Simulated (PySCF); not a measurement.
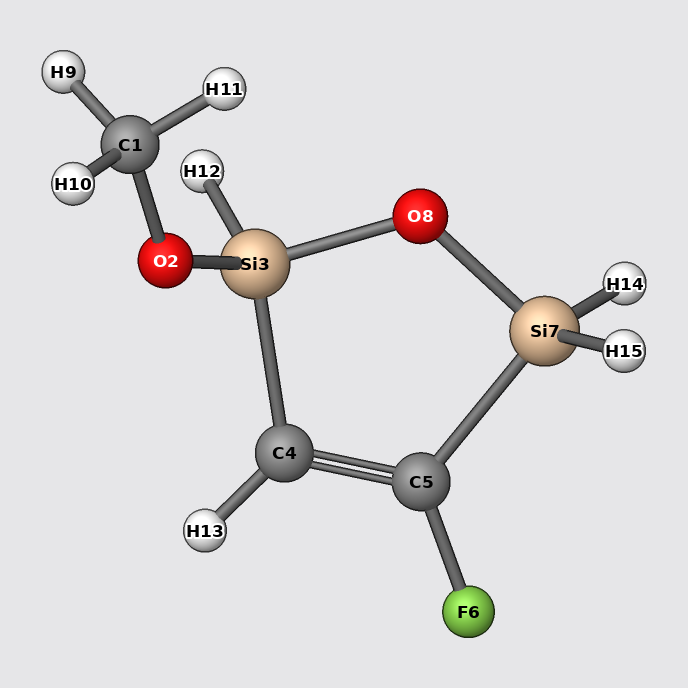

The questions are on isotropic NMR shieldings of the O atoms. The computed structure is the end point of a GFN2-xTB optimisation. No frequency run is at hand to confirm it as a minimum. Method: GIAO PBE0/pcSseg-1 NMR shielding, non-relativistic, gas phase (PySCF 2.14.0).

List the isotropic NMR shieldings of the O atoms.

```json
{"atom": "O2", "σ (ppm)": "291.7"}
{"atom": "O8", "σ (ppm)": "282.0"}
```

The geometry is semi-empirical. Around Si such bond lengths and angles can be off by a tenth of an ångström or more and by several degrees, and values that hang on the shape move with them.

The PBE0/pcSseg-1 NMR shielding run behind this (15 atoms in its input) needed 31 s on one thread of Arm Neoverse V1, with a peak memory of 0.89 GiB. The host was shared, so the time is rough.
